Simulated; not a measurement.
**Slab bands of 1T-PdTe2, 3 layers**

Wanted: the bands of 1T-PdTe2, 3 layers, and its levels against the vacuum.

Calculated with an electronic-structure code; plane-wave DFT, LDA, built-in PAW, in the first sound run; inputs show where later runs differ.

## 1. The structure

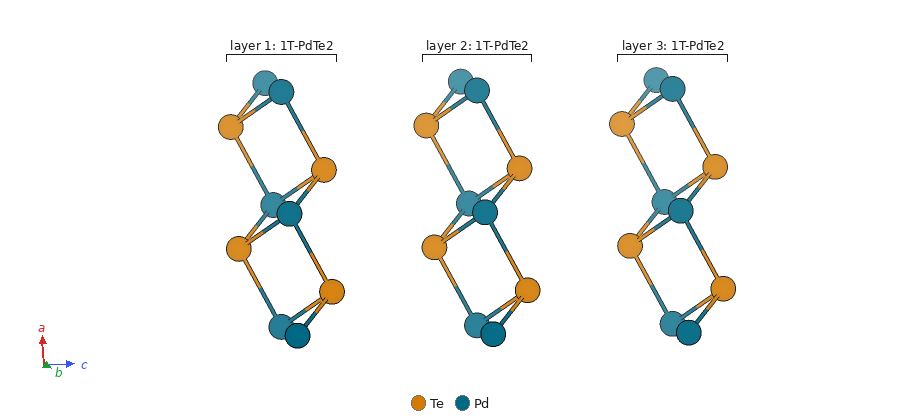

Start, viewed from the side, with the c axis across the page; tellurium orange, palladium blue. 2×1×1 cells are drawn. Some periodic images of atoms are drawn too.

The cell holds 9 atoms: 6 Te and 3 Pd. Its edges and angles: a = 4.030 Å, b = 4.030 Å, c = 32.223 Å, α = 90.0°, β = 90.0°, γ = 120.0°. Regions: layer 1: 1T-PdTe2, 3 atoms (2 Te and 1 Pd); layer 2: 1T-PdTe2, 3 atoms (2 Te and 1 Pd); layer 3: 1T-PdTe2, 3 atoms (2 Te and 1 Pd). Vacuum lies along c.

## 2. Relaxation

The structure is relaxed first, because levels and dipoles at a surface follow the positions of the outer atoms.

The input, input.yaml:

```yaml
crystal:
  lattice:
    - [4.03, 0.0, 0.0]
    - [-2.015, 3.4900823773, 0.0]
    - [0.0, 0.0, 32.2229939]
  atoms:
    - { symbol: Te, position: [0.6666666667, 0.3333333333, 0.2793036559] }
    - { symbol: Pd, position: [0.0, 0.0, 0.3187319904] }
    - { symbol: Te, position: [0.3333333333, 0.6666666667, 0.358160325] }
    - { symbol: Te, position: [0.6666666667, 0.3333333333, 0.4605716655] }
    - { symbol: Pd, position: [0.0, 0.0, 0.5] }
    - { symbol: Te, position: [0.3333333333, 0.6666666667, 0.5394283345] }
    - { symbol: Te, position: [0.6666666667, 0.3333333333, 0.641839675] }
    - { symbol: Pd, position: [0.0, 0.0, 0.6812680096] }
    - { symbol: Te, position: [0.3333333333, 0.6666666667, 0.7206963441] }
kpoints:
  mp_grid: { grid: [12, 12, 1] }
hamiltonian:
  xc: lda
scf:
  occupations: { method: fermi_dirac, width: 0.1 }
  convergence: { dr2_threshold: 1.0e-08 }
efield:
  axis: 3
  dipole_correction: true
  ramp_position: 0.97
  ramp_width: 0.06
relax:
  f_tol: 0.01
  max_steps: 60
output:
  write_potential: true
  write_density: true
  volumetric_format: npy
```

The run is started by

```
dft run input.yaml --threads 4 --pin off --max-ram 12288MiB --backend cpu --events-out ev --progress --plain --runs-dir out
```

Numbers of over 12 decimals in the logs are rounded to 6 here.

The log of the run:

```text
Engine: dft, aarch64-unknown-linux-gnu
Pseudopotentials: kind: paw
Pseudopotential: Te, paw, valence charge 16, recommended cutoff 420 eV (normal), Te.paw
Pseudopotential: Pd, paw, valence charge 18, recommended cutoff 420 eV (normal), Pd.paw
Functional definition: SPW92
  exchange = slater_x
  correlation = pw_c
Crystal: 9 atoms, lattice volume = 453.217 Å³
Basis set: ecut = 420 eV, 8903 PW (Γ)
Bands: 90, of which v1, the nominal top of the filled ones, is band 75 counted from 1 (74 counted from 0)
Symmetry: 6 space group operations
k-points: 19 of 144 (time reversal used)
Non-local potential: Te, projectors of the file, l = 0: 2, l = 1: 2, l = 2: 2, l = 3: 2
Non-local potential: Pd, projectors of the file, l = 0: 2, l = 1: 2, l = 2: 2, l = 3: 1
PAW form: soft (Blöchl's): semilocal exchange-correlation on the pseudo side does not see the compensation charge
PAW frozen core: Te, regenerated for the run's functional, and the local potential with it (the file was generated under x = pbe(κ = 0.804, μ = 0.219515), c = pbe(β = 0.066725))
PAW frozen core: Pd, regenerated for the run's functional, and the local potential with it (the file was generated under x = pbe(κ = 0.804, μ = 0.219515), c = pbe(β = 0.066725))
PAW one-centre angular grid: Te, 590 points (default); XC on 64 Gauss nodes
PAW one-centre angular grid: Pd, 590 points (default); XC on 64 Gauss nodes
Initial density: superposition of atomic densities (neutral atoms: chi_scale 0, normalization atom), corrected by the library's trained network
Initial wavefunctions: pseudopotential atomic-orbital guess
Functional: x = slater, c = lda
SCF iter   1: F=—  HF=-61499.137058 eV  |F-HF|=—  |Δ(HF+E_count)|=         —  Δρ=6.04e-3  dr2=1.72e-1  ethr=1.77e-3  p=0.000 e·Å  D=4.79e-14 V/Å  ΔV_dip=-0.00 eV  dr2_dipole=7.67e-7  V_vac-E_F(+/−)=4.81/4.81 eV  ⟨swp⟩=9.2  Hψ=7865  notcnv=0  defer=39
efield: sawtooth ramp at fractional position 0.9700 (set: `efield.ramp_position`, or a place that a band, a saddle search or an elastic batch's reference lends), width 0.0600; the density the first Hamiltonian is built on has a dipole p = 0.000 e·Å; the dipole correction subtracts the counter field D = 4.79e-14 V/Å, which shifts the + side's vacuum level by -0.00 eV against the − side's; the planar-averaged density in the ramp window peaks in size at 7.5e-6 e/Å³
preconditioner: auto → LDOS  [metal: Δε(μ)=0.036 eV  Ē_g=8.547 eV  σ=0.100 eV  W_gap=0.09  n_scr=112 (ndim 8)  ℏωp=14.2 eV  f_vac=0.465  D(μ)=3.51/eV (n_scr^D=12)  β→1.0]
SCF iter   2: F=—  HF=-61499.122573 eV  |F-HF|=—  |Δ(HF+E_count)|=   1.45e-2  Δρ=4.59e-3  dr2=1.08e-1  ethr=1.14e-4  p=0.000 e·Å  D=2.96e-5 V/Å  ΔV_dip=-0.00 eV  dr2_dipole=1.69e-6  V_vac-E_F(+/−)=4.75/4.75 eV  ⟨swp⟩=2.0  Hψ=3564  notcnv=0  defer=61
SCF iter   3: F=—  HF=-61499.104414 eV  |F-HF|=—  |Δ(HF+E_count)|=   1.82e-2  Δρ=6.63e-4  dr2=1.81e-3  ethr=7.20e-5  p=0.000 e·Å  D=7.18e-6 V/Å  ΔV_dip=-0.00 eV  dr2_dipole=1.02e-7  V_vac-E_F(+/−)=4.73/4.73 eV  ⟨swp⟩=2.1  Hψ=3199  notcnv=0  defer=61
SCF iter   4: F=—  HF=-61499.104090 eV  |F-HF|=—  |Δ(HF+E_count)|=   3.24e-4  Δρ=1.73e-4  dr2=1.66e-4  ethr=1.21e-6  p=0.000 e·Å  D=1.25e-6 V/Å  ΔV_dip=-0.00 eV  dr2_dipole=8.68e-9  V_vac-E_F(+/−)=4.71/4.71 eV  ⟨swp⟩=2.9  Hψ=3264  notcnv=0  defer=61
SCF iter   5: F=—  HF=-61499.104077 eV  |F-HF|=—  |Δ(HF+E_count)|=   1.31e-5  Δρ=4.50e-5  dr2=1.38e-5  ethr=1.11e-7  p=0.000 e·Å  D=3.19e-7 V/Å  ΔV_dip=-0.00 eV  dr2_dipole=1.03e-9  V_vac-E_F(+/−)=4.71/4.71 eV  ⟨swp⟩=2.2  Hψ=2846  notcnv=0  defer=61
SCF iter   6: F=—  HF=-61499.104069 eV  |F-HF|=—  |Δ(HF+E_count)|=   7.38e-6  Δρ=9.85e-6  dr2=7.65e-7  ethr=9.18e-9  p=0.000 e·Å  D=7.35e-10 V/Å  ΔV_dip=-0.00 eV  dr2_dipole=1.01e-10  V_vac-E_F(+/−)=4.71/4.71 eV  ⟨swp⟩=2.2  Hψ=2883  notcnv=0  defer=61
SCF iter   7: F=—  HF=-61499.104264 eV  |F-HF|=—  |Δ(HF+E_count)|=   1.94e-4  Δρ=3.37e-6  dr2=9.88e-8  ethr=5.10e-10  p=0.000 e·Å  D=6.34e-8 V/Å  ΔV_dip=-0.00 eV  dr2_dipole=2.84e-11  V_vac-E_F(+/−)=4.71/4.71 eV  ⟨swp⟩=2.0  Hψ=2318  notcnv=0  defer=55
SCF iter   8: F=-61499.104264 eV  HF=-61499.104264 eV  |F-HF|=1.03e-9  |Δ(HF+E_count)|=   8.87e-8  Δρ=7.32e-7  dr2=4.80e-9  ethr=6.67e-12  p=-0.000 e·Å  D=-6.78e-9 V/Å  ΔV_dip=0.00 eV  dr2_dipole=1.25e-12  V_vac-E_F(+/−)=4.71/4.71 eV  ⟨swp⟩=7.5  Hψ=11136  notcnv=0
SCF 1 converged in 8 iterations: F = -61499.104264 eV  dr2 = 4.80e-9
  greatest PAW one-centre occupation: 0.999 electrons in one spin orbital (limit 2), on the Te atom at site 0 (counted from 0), in its partial waves of l = 2
relax step   1: F+E_penalty+E_count = -61499.10426381 eV  Δ(F+E_penalty+E_count) = +0.000e0 eV  max|allowed force component| = 6.600e-1 eV/Å  Δτ_max = 0.0000 Å  (8 SCF iters, accepted)
Initial density: handed on by an earlier stage of this run
Initial wavefunctions: those handed on with the density
iter 1 solved again at ethr=1.19e-4 eV; its pass at ethr=3.10e-3 eV (dr2=1.78e-1 eV) is discarded
SCF iter   1: F=—  HF=-61499.212697 eV  |F-HF|=—  |Δ(HF+E_count)|=         —  Δρ=8.47e-3  dr2=1.81e-1  ethr=1.19e-4  p=-0.000 e·Å  D=-6.78e-9 V/Å  ΔV_dip=0.00 eV  dr2_dipole=2.90e-16  V_vac-E_F(+/−)=4.93/4.93 eV  ⟨swp⟩=1.4  Hψ=6809  notcnv=0  defer=52
efield: sawtooth ramp at fractional position 0.9700 (set: `efield.ramp_position`, or a place that a band, a saddle search or an elastic batch's reference lends), width 0.0600; the density the first Hamiltonian is built on has a dipole p = -0.000 e·Å; the dipole correction subtracts the counter field D = -6.78e-9 V/Å, which shifts the + side's vacuum level by +0.00 eV against the − side's; the planar-averaged density in the ramp window peaks in size at 2.7e-6 e/Å³
preconditioner: auto → LDOS  [metal: Δε(μ)=0.050 eV  Ē_g=8.281 eV  σ=0.100 eV  W_gap=0.12  n_scr=112 (ndim 8)  ℏωp=14.2 eV  f_vac=0.458  D(μ)=4.56/eV (n_scr^D=12)  β→1.0]
SCF iter   2: F=—  HF=-61499.205265 eV  |F-HF|=—  |Δ(HF+E_count)|=   7.43e-3  Δρ=4.39e-3  dr2=1.80e-1  ethr=1.19e-4  p=0.000 e·Å  D=1.52e-7 V/Å  ΔV_dip=-0.00 eV  dr2_dipole=3.02e-12  V_vac-E_F(+/−)=4.90/4.90 eV  ⟨swp⟩=2.7  Hψ=3258  notcnv=0  defer=52
SCF iter   3: F=—  HF=-61499.165294 eV  |F-HF|=—  |Δ(HF+E_count)|=   4.00e-2  Δρ=7.84e-4  dr2=3.24e-3  ethr=1.19e-4  p=0.000 e·Å  D=1.60e-7 V/Å  ΔV_dip=-0.00 eV  dr2_dipole=4.36e-13  V_vac-E_F(+/−)=4.89/4.89 eV  ⟨swp⟩=2.1  Hψ=3145  notcnv=0  defer=52
[...]
SCF 3 converged in 8 iterations: F = -61499.383740 eV  dr2 = 8.41e-9
relax step   3: F+E_penalty+E_count = -61499.38374043 eV  Δ(F+E_penalty+E_count) = -2.188e-1 eV  max|allowed force component| = 2.488e-1 eV/Å  Δτ_max = 0.1942 Å  (8 SCF iters, accepted)
[...]
relax step   4: F+E_penalty+E_count = -61499.54057397 eV  Δ(F+E_penalty+E_count) = -1.568e-1 eV  max|allowed force component| = 1.466e-1 eV/Å  Δτ_max = 0.1922 Å  (9 SCF iters, accepted)
[...]
relax step   5: F+E_penalty+E_count = -61499.67717317 eV  Δ(F+E_penalty+E_count) = -1.366e-1 eV  max|allowed force component| = 1.462e-1 eV/Å  Δτ_max = 0.1950 Å  (9 SCF iters, accepted)
[...]
relax step   6: F+E_penalty+E_count = -61499.75493199 eV  Δ(F+E_penalty+E_count) = -7.776e-2 eV  max|allowed force component| = 3.721e-2 eV/Å  Δτ_max = 0.2000 Å  (9 SCF iters, accepted)
[...]
relax step   7: F+E_penalty+E_count = -61499.76012655 eV  Δ(F+E_penalty+E_count) = -5.195e-3 eV  max|allowed force component| = 4.398e-2 eV/Å  Δτ_max = 0.0879 Å  (8 SCF iters, accepted)
SCF iter   1: F=—  HF=-61499.761859 eV  |F-HF|=—  |Δ(HF+E_count)|=         —  Δρ=1.31e-3  dr2=4.02e-3  ethr=2.85e-5  p=0.000 e·Å  D=4.98e-5 V/Å  ΔV_dip=-0.00 eV  dr2_dipole=5.48e-6  V_vac-E_F(+/−)=4.89/4.89 eV  ⟨swp⟩=3.4  Hψ=3830  notcnv=0  defer=62
efield: sawtooth ramp at fractional position 0.9700 (set: `efield.ramp_position`, or a place that a band, a saddle search or an elastic batch's reference lends), width 0.0600; the density the first Hamiltonian is built on has a dipole p = 0.000 e·Å; the dipole correction subtracts the counter field D = 4.98e-5 V/Å, which shifts the + side's vacuum level by -0.00 eV against the − side's; the planar-averaged density in the ramp window peaks in size at 2.4e-7 e/Å³
preconditioner: auto → LDOS  [metal: Δε(μ)=0.033 eV  Ē_g=8.664 eV  σ=0.100 eV  W_gap=0.08  n_scr=112 (ndim 8)  ℏωp=14.2 eV  f_vac=0.511  D(μ)=4.82/eV (n_scr^D=14)  β→1.0]
SCF iter   2: F=—  HF=-61499.761777 eV  |F-HF|=—  |Δ(HF+E_count)|=   8.28e-5  Δρ=6.76e-4  dr2=4.31e-3  ethr=2.68e-6  p=0.000 e·Å  D=1.23e-5 V/Å  ΔV_dip=-0.00 eV  dr2_dipole=1.42e-6  V_vac-E_F(+/−)=4.89/4.89 eV  ⟨swp⟩=2.9  Hψ=3423  notcnv=0  defer=62
SCF iter   3: F=—  HF=-61499.760753 eV  |F-HF|=—  |Δ(HF+E_count)|=   1.02e-3  Δρ=1.62e-4  dr2=1.21e-4  ethr=2.68e-6  p=0.000 e·Å  D=2.09e-5 V/Å  ΔV_dip=-0.00 eV  dr2_dipole=1.37e-7  V_vac-E_F(+/−)=4.89/4.89 eV  ⟨swp⟩=2.1  Hψ=2996  notcnv=0  defer=62
SCF iter   4: F=—  HF=-61499.760711 eV  |F-HF|=—  |Δ(HF+E_count)|=   4.17e-5  Δρ=1.90e-5  dr2=1.51e-6  ethr=8.05e-8  p=0.000 e·Å  D=7.05e-6 V/Å  ΔV_dip=-0.00 eV  dr2_dipole=2.29e-8  V_vac-E_F(+/−)=4.89/4.89 eV  ⟨swp⟩=2.6  Hψ=3091  notcnv=0  defer=62
SCF iter   5: F=—  HF=-61499.760905 eV  |F-HF|=—  |Δ(HF+E_count)|=   1.94e-4  Δρ=7.76e-6  dr2=5.32e-7  ethr=1.01e-9  p=0.000 e·Å  D=3.70e-6 V/Å  ΔV_dip=-0.00 eV  dr2_dipole=2.29e-9  V_vac-E_F(+/−)=4.89/4.89 eV  ⟨swp⟩=3.0  Hψ=3561  notcnv=0  defer=62
SCF iter   6: F=—  HF=-61499.760905 eV  |F-HF|=—  |Δ(HF+E_count)|=   1.42e-7  Δρ=3.22e-6  dr2=7.25e-8  ethr=3.55e-10  p=0.000 e·Å  D=1.74e-6 V/Å  ΔV_dip=-0.00 eV  dr2_dipole=5.25e-10  V_vac-E_F(+/−)=4.89/4.89 eV  ⟨swp⟩=2.0  Hψ=2850  notcnv=0  defer=62
SCF iter   7: F=-61499.760905 eV  HF=-61499.760905 eV  |F-HF|=1.43e-9  |Δ(HF+E_count)|=   5.58e-8  Δρ=1.10e-6  dr2=9.88e-9  ethr=6.67e-12  p=0.000 e·Å  D=6.98e-7 V/Å  ΔV_dip=-0.00 eV  dr2_dipole=4.80e-11  V_vac-E_F(+/−)=4.89/4.89 eV  ⟨swp⟩=9.2  Hψ=10868  notcnv=0
SCF 8 converged in 7 iterations: F = -61499.760905 eV  dr2 = 9.88e-9
relax step   8: F+E_penalty+E_count = -61499.76090480 eV  Δ(F+E_penalty+E_count) = -7.783e-4 eV  max|allowed force component| = 3.306e-3 eV/Å  Δτ_max = 0.0189 Å  (7 SCF iters, accepted)
NSCF: frozen V_eff on 19 k-points
the band table was solved once a step of the walk had ended and its energy, with any forces and stress, was formed, with the checks that follow a solve (8503 applications of the Hamiltonian). They found nothing against the state; the energy, forces and stress were not computed again (output.eigenvalues in the input reference)
WARN: The output density's exchange-correlation potential varies sharply where the density is thin. Do not read a vacuum level from v_tot or v_xc, or from such a field of the output density. On a cell that repeats whose density bears no net charge and no dipole along the vacuum's axis use v_es (v_loc + v_h of the components); under efield.dipole_correction with no amplitude use v_es + v_field, which holds any externa [...]
SCF converged after 7 iterations
Free energy (F): -61499.760905 eV
Harris-Foulkes:  -61499.760905 eV  (|F-HF|=1.43e-9)
Internal energy: -61499.609027 eV  (E = F + TS)
E sigma→0 (E₀):  -61499.684966 eV
Entropy (-TS):   -0.151878 eV (-16.875 meV/atom)
Fermi energy:    3.548667 eV
Dipole field:    D = 0.000007 V/Å  (p = 0.000017 e·Å, saw-weighted, corrected)
Work function:   Φ+ = 4.8877 eV   Φ− = 4.8879 eV
Levels:          The Fermi level and band energies are counted from a zero that moves with the ramp; work functions are not
--- Per-component energies (eV) ---
  E_band       = -3449.323323
  E_kinetic    = 2638.211506
  E_local      = -245181.981449  (includes V_loc(G=0)·N_el)
  E_nonlocal   = -1161.608789
  E_hartree    = 122408.595048
  E_xc         = -1250.455702
  E_vxc        = -1268.845090  (∫ρ·V_xc dr)
  E_paw        = -37929.347661  (= ΣΔE_a)
  E_vpaw       = -3292.289020  (= ΣTr[D̂ρ^β])
  E_aug_tail   = -0.000559  (compensation charges beyond the density's cutoff)
  E_efield     = 0.000000  (sawtooth field / dipole correction)
  E_vefield    = -0.000000  (∫n·V_field dr)
  E_ewald      = 98970.864412
  E_core_change = 6.114169  (= ΣΔE_core)
  E_smearing   = -0.151878  (= −TS)
  E_closure    = 0.000000  (closes the sum)
  Σ components = -61499.760905   (vs F -61499.760905, Δ=0.00e0)
--- Forces (eV/Å), atoms counted from 1 ---
  atom   1  Te     0.00000000    -0.00000000    -0.00047035
  atom   2  Pd     0.00000000    -0.00000000    -0.00330609
  atom   3  Te     0.00000000     0.00000000    -0.00122409
  atom   4  Te     0.00000000     0.00000000     0.00281514
  atom   5  Pd     0.00000000     0.00000000     0.00007564
  atom   6  Te    -0.00000000     0.00000000    -0.00232323
  atom   7  Te     0.00000000    -0.00000000     0.00136825
  atom   8  Pd    -0.00000000     0.00000000     0.00226213
  atom   9  Te     0.00000000     0.00000000     0.00079754
  max |Σ_I F_I| component: 5.06e-6 eV/Å
--- Band table (eV; the first three rows and the last of 19) ---
  k-point 0: bands = [... 71 lower, 3.4398, 3.4398, 3.7494, 4.5438, 4.5438, 4.9192, 5.0838, 5.0838, ... 11 higher]
  k-point 1: bands = [... 71 lower, 3.0671, 3.3797, 3.9728, 4.1558, 4.4508, 4.6780, 5.0445, 5.0569, ... 11 higher]
  k-point 2: bands = [... 71 lower, 2.9113, 3.0228, 3.1359, 3.7429, 4.2496, 4.2807, 4.6971, 4.9831, ... 11 higher]
  k-point 18: bands = [... 71 lower, 1.2954, 1.8176, 1.8177, 1.8546, 3.4422, 3.4423, 4.5457, 4.5458, ... 11 higher]
--- Relaxed structure (8 steps of the walk, 8 accepted, 0 SCFs on fresh bases) ---
  F+E_penalty+E_count = -61499.76090480 eV   max|allowed force component| = 3.306e-3 eV/Å
  atoms:
    - { symbol: Te, position: [0.666667, 0.333333, 0.304260] }
    - { symbol: Pd, position: [1.565019214334775e-17, 0, 0.345177] }
    - { symbol: Te, position: [0.333333, 0.666667, 0.385949] }
    - { symbol: Te, position: [0.666667, 0.333333, 0.458573] }
    - { symbol: Pd, position: [0, 0, 0.499997] }
    - { symbol: Te, position: [0.333333, 0.666667, 0.541421] }
    - { symbol: Te, position: [0.666667, 0.333333, 0.614053] }
    - { symbol: Pd, position: [-1.5647109055913673e-17, 0, 0.654828] }
    - { symbol: Te, position: [0.333333, 0.666667, 0.695742] }
```

Elapsed: 4.4 min, on 4 threads of Arm Neoverse N1, shared host; peak memory 1.4 GiB; 18 min of CPU time.

Relaxation path:

```tsv
step	energy less that of the first step (eV)	largest force component (eV/Å)
1	0.0000	0.6600
2	-0.0607	0.6477
3	-0.2795	0.2488
4	-0.4363	0.1466
5	-0.5729	0.1462
6	-0.6507	0.0372
7	-0.6559	0.0440
8	-0.6566	0.0033
```

The run keeps the 6 symmetry operations that it works with, so distortions that break them were not tested.

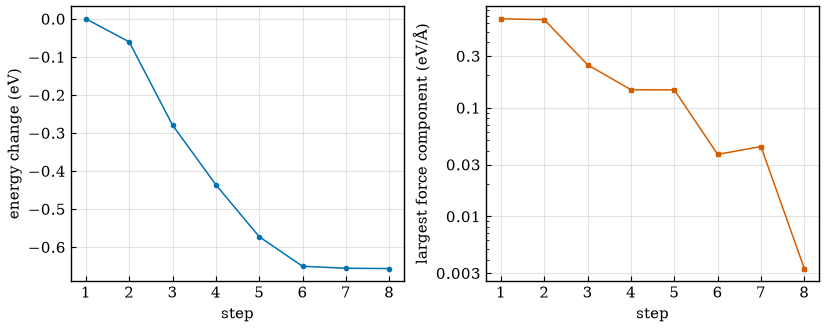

Energy and largest force along the relaxation.

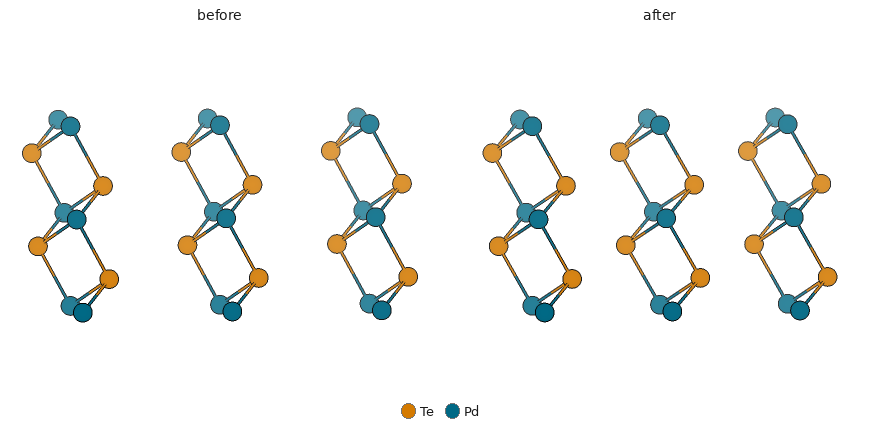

Before and after, at one scale.

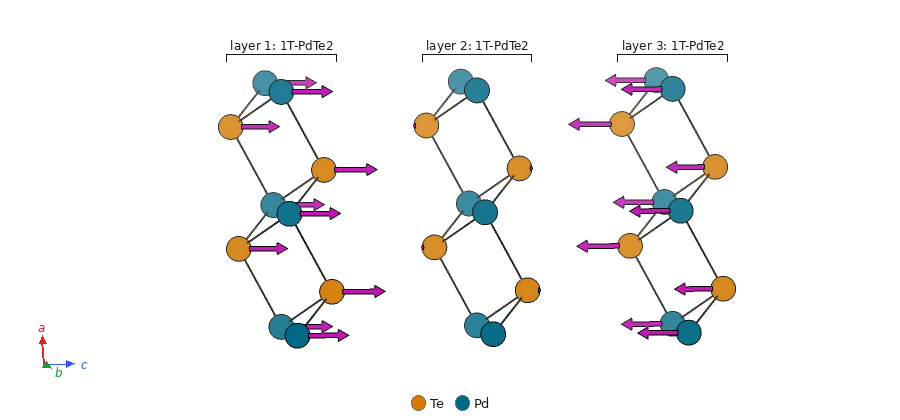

Displacements in the relaxation, exaggerated; the longest in the cell stands for 0.90 Å. 2×1×1 cells are drawn. Some periodic images of atoms are drawn too.

The atoms that moved most (Å):

```tsv
atom	dx	dy	dz	length
Te3	0.000	0.000	0.895	0.895
Te7	0.000	0.000	-0.895	0.895
Pd2	0.000	0.000	0.852	0.852
Pd8	0.000	0.000	-0.852	0.852
Te1	0.000	0.000	0.804	0.804
Te9	0.000	0.000	-0.804	0.804
Te4	0.000	0.000	-0.064	0.064
Te6	0.000	0.000	0.064	0.064
```

The relaxed structure:

```cif
data_structure
_symmetry_space_group_name_H-M 'P 1'
_symmetry_Int_Tables_number 1
_cell_length_a 4.0300
_cell_length_b 4.0300
_cell_length_c 32.2230
_cell_angle_alpha 90.000
_cell_angle_beta 90.000
_cell_angle_gamma 120.000
_cell_volume 453.22
loop_
_atom_site_label
_atom_site_type_symbol
_atom_site_fract_x
_atom_site_fract_y
_atom_site_fract_z
_atom_site_occupancy
Te1 Te 0.66667 0.33333 0.30426 1
Pd2 Pd 0.00000 0.00000 0.34518 1
Te3 Te 0.33333 0.66667 0.38595 1
Te4 Te 0.66667 0.33333 0.45857 1
Pd5 Pd 0.00000 0.00000 0.50000 1
Te6 Te 0.33333 0.66667 0.54142 1
Te7 Te 0.66667 0.33333 0.61405 1
Pd8 Pd 0.00000 0.00000 0.65483 1
Te9 Te 0.33333 0.66667 0.69574 1
```

Numbers from this step:

```
energy at zero smearing   : -61499.6850 eV
work function, upper face : 4.888 eV
```

The relaxation took 8 steps and lowered the energy by 0.66 eV; the largest force on the free atoms ends at 0.0033 eV/Å.

The work function of the upper face is 4.89 eV.

(Part 1 of 3 ends here.)

[Logs are printed without paths, hosts, clocks, repeated set-up lines and the standing remarks that a program may print on its own settings, such as how far it seeks lower states.]

[Hosts, paths, dates, database ids (printed as entryN), source tags and the programs' standing remarks are cut or masked in the printed files.]

[Maps of the electrostatic potential energy from the program leave out the sawtooth potential of an applied field or a dipole correction, so their vacuum need not be flat; planar profiles and work functions include it.]
